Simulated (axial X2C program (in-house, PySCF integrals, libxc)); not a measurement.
**YLi: properties at the nuclei**

Wanted for YLi: properties at the nuclei, at the two-component level.

The runs use an in-house X2C program for linear molecules on PySCF integrals; two-component X2C with atomic mean-field terms, Y dyall-cv3z, Li dyall-cv3z.

All values are calculated.

## Step 1: Set-up

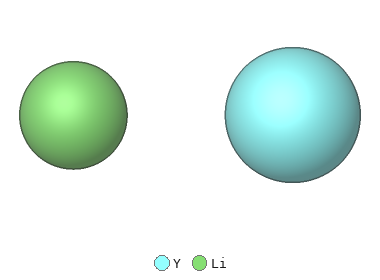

The two atoms at 2.960 Å (yttrium light teal, lithium green).

The input, task.json:

```json
{"zs": [39, 3], "q": 0, "bas": ["dyall-cv3z", "dyall-cv3z"], "r0": 2.96, "levels": ["PBE0", "HF", "TPSSh", "BP86", "LDA"], "nst": 3}
```

Keys: zs atomic numbers; q charge; bas basis sets; r0 starting distance in Å; levels methods (HF also brings MP2); nst determinants followed.

On the command line:

```console
> python soeom.py task.json out
```

Nuclei are Gaussian, cores are contracted, and the Gaunt term is on.

## Step 2: Expectation values, lowest determinant

R = 3.198 Å. State: Ω = 1 (unpaired: ω = -1/2, ω = 3/2).

Output of the PBE0 run:

```text
two-component X2C + atomic mean field  PBE0
basis functions 202  fitting functions 922  grid points 5087
iter        total energy     max residual
   1      -3390.846928974     8.29e-06
   2      -3390.846928983     5.24e-06
   3      -3390.846928986     4.53e-06
   4      -3390.846928989     3.73e-06
   5      -3390.846928991     2.49e-06
converged
one-electron -4722.18044143  Coulomb 1425.34724305  exact exchange -27.54115234  xc functional -84.37223518  nuclear repulsion 19.36014186  atomic mean-field constant -1.46048495
```

The highest occupied spinor is 100% Y d.

```csv
level,Eeff magnitude (GV/cm),Ws magnitude Y (kHz),A∥/gI Y (MHz),qzz Y (a.u.),A∥/gI Li (MHz),qzz Li (a.u.),μ (D)
PBE0,1.86,0.834,-68.8,0.18,-50,-0.01,0.85
HF,3.86,1.8,-115,-0.21,-47.2,-0.01,-1.41
TPSSh,1.57,0.692,-92.9,0.15,-44.8,-0.01,0.78
BP86,1.3,0.57,-98.9,0.30,-46.3,-0.01,1.13
LDA,1.36,0.591,-103,0.30,-46.2,-0.01,1.48
```

Eeff is the effective electric field on the electron dipole moment in this Ω state and Ws the scalar–pseudoscalar constant (defined with the proton number Z and per Ω); A∥ is the parallel hyperfine constant, which follows by multiplying with the nuclear g factor gI = μI/(I μN); qzz is the electric field gradient, eQq0 = 234.96 MHz × Q/barn × qzz; μ is positive if Li is the positive end. The operators were transformed with the bare-nucleus X2C matrices.

## Step 3: Expectation values, a higher determinant

R = 3.198 Å. State: Ω = 2 (unpaired: ω = 1/2, ω = 3/2), 0.00 eV above the lowest in the PBE0 search for states (made at or near this distance, with looser thresholds).

Output of the PBE0 run:

```text
two-component X2C + atomic mean field  PBE0
basis functions 202  fitting functions 922  grid points 5087
iter        total energy     max residual
   1      -3390.846918668     6.44e-06
   2      -3390.846918677     5.47e-06
   3      -3390.846918680     4.08e-06
   4      -3390.846918684     3.04e-06
   5      -3390.846918685     2.15e-06
converged
one-electron -4721.36823787  Coulomb 1424.50302439  exact exchange -27.53266727  xc functional -84.34869485  nuclear repulsion 19.36014186  atomic mean-field constant -1.46048495
```

The highest occupied spinor is 34% Y p, 23% Li s, 21% Y d.

```csv
level,Eeff magnitude (GV/cm),Ws magnitude Y (kHz),A∥/gI Y (MHz),qzz Y (a.u.),A∥/gI Li (MHz),qzz Li (a.u.),μ (D)
PBE0,1.87,0.414,193,-1.40,29.5,0.00,1.66
HF,4.31,1.01,214,-1.78,29.5,0.00,2.21
TPSSh,1.94,0.431,227,-1.43,26.9,0.00,1.45
BP86,1.25,0.264,196,-1.26,27.4,0.00,1.48
LDA,1.05,0.213,201,-1.25,26.9,0.00,1.54
```

## Step 4: Expectation values, a higher determinant

R = 3.198 Å. State: Ω = 3 (unpaired: ω = 1/2, ω = 5/2), 0.06 eV above the lowest in the PBE0 search for states (made at or near this distance, with looser thresholds).

Output of the PBE0 run:

```text
two-component X2C + atomic mean field  PBE0
basis functions 202  fitting functions 922  grid points 5087
iter        total energy     max residual
   1      -3390.844880715     2.12e-05
   2      -3390.844880769     1.08e-05
   3      -3390.844880785     9.08e-06
   4      -3390.844880806     5.34e-06
   5      -3390.844880807     6.62e-07
converged
one-electron -4722.14218557  Coulomb 1425.30999442  exact exchange -27.54100063  xc functional -84.37134594  nuclear repulsion 19.36014186  atomic mean-field constant -1.46048495
```

The highest occupied spinor is 100% Y d.

```
level  Eeff magnitude (GV/cm)  Ws magnitude Y (kHz)  A∥/gI Y (MHz)  qzz Y (a.u.)  A∥/gI Li (MHz)  qzz Li (a.u.)  μ (D)
 PBE0                    1.83                 0.273            212          0.16            17.1          -0.01   0.89
   HF                    3.76                 0.584            199         -0.22            16.1          -0.01  -1.34
TPSSh                    1.55                 0.227            222          0.13            15.3          -0.01   0.82
 BP86                    1.29                 0.189            227          0.27            15.8          -0.01   1.17
  LDA                    1.36                 0.196            233          0.28            15.8          -0.01   1.52
```

## Step 5: What came out

| quantity | value |
| --- | --- |
| lowest state | Ω = 1 (unpaired: ω = -1/2, ω = 3/2) |
| Eeff magnitude (GV/cm), PBE0 | 1.86 |
| Ws magnitude Y (kHz), PBE0 | 0.834 |
| A∥/gI Y (MHz), PBE0 | -68.8 |
| qzz Y (a.u.), PBE0 | 0.18 |
| higher state | Ω = 2 (unpaired: ω = 1/2, ω = 3/2) |
| Eeff magnitude (GV/cm), PBE0, higher state | 1.87 |
| Ws magnitude Y (kHz), PBE0, higher state | 0.414 |
| A∥/gI Y (MHz), PBE0, higher state | 193 |
| qzz Y (a.u.), PBE0, higher state | -1.40 |
| higher state | Ω = 3 (unpaired: ω = 1/2, ω = 5/2) |
| Eeff magnitude (GV/cm), PBE0, higher state | 1.83 |
| Ws magnitude Y (kHz), PBE0, higher state | 0.273 |
| A∥/gI Y (MHz), PBE0, higher state | 212 |
| qzz Y (a.u.), PBE0, higher state | 0.16 |

In the first state, the effective field runs from 1.3 to 3.86 GV/cm over the mean-field levels, so the levels don't agree on it. The expectation values come from single determinants. Eeff is the effective electric field on the electron dipole moment in this Ω state and Ws the scalar–pseudoscalar constant (defined with the proton number Z and per Ω); A∥ is the parallel hyperfine constant, which follows by multiplying with the nuclear g factor gI = μI/(I μN); qzz is the electric field gradient, eQq0 = 234.96 MHz × Q/barn × qzz; μ is positive if Li is the positive end. The operators were transformed with the bare-nucleus X2C matrices. A second determinant lies within 0.1 eV, so which state is lowest is not settled.

Time and hardware: 3 timed runs behind this (inputs of 2 atoms) took 5.5 to 6.7 s of wall time each, on one thread of Arm Neoverse N1. The hosts were shared with other jobs, which can slow a run.
